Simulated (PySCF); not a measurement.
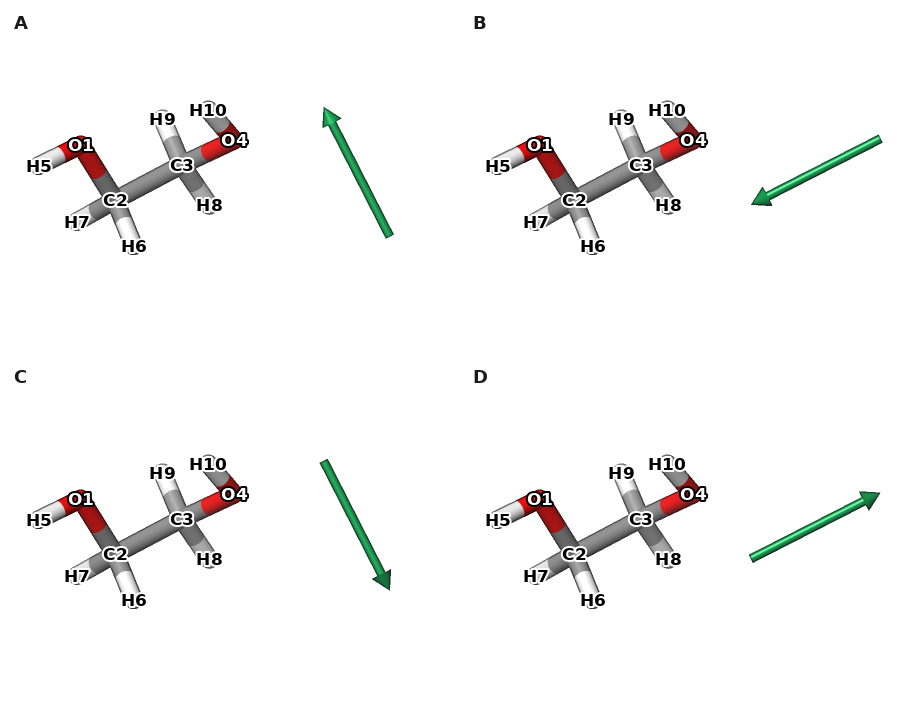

The same molecule four times, each with an arrow. The geometry was computed by an optimisation with GFN2-xTB. No frequency run is at hand to confirm it as a minimum. Level of theory: B3LYP/pcJ-1, gas phase (PySCF 2.14.0).

Which arrow points along the dipole moment, from the negative to the positive end?

B. The dipole moment is 2.65 D; it points from the side of O4 to the side of H5 (the outermost atoms at the two ends).

Run time: the B3LYP/pcJ-1 indirect spin-spin coupling run behind this (10 atoms in its input) took 7.1 s (wall time) on one thread (processor not recorded).
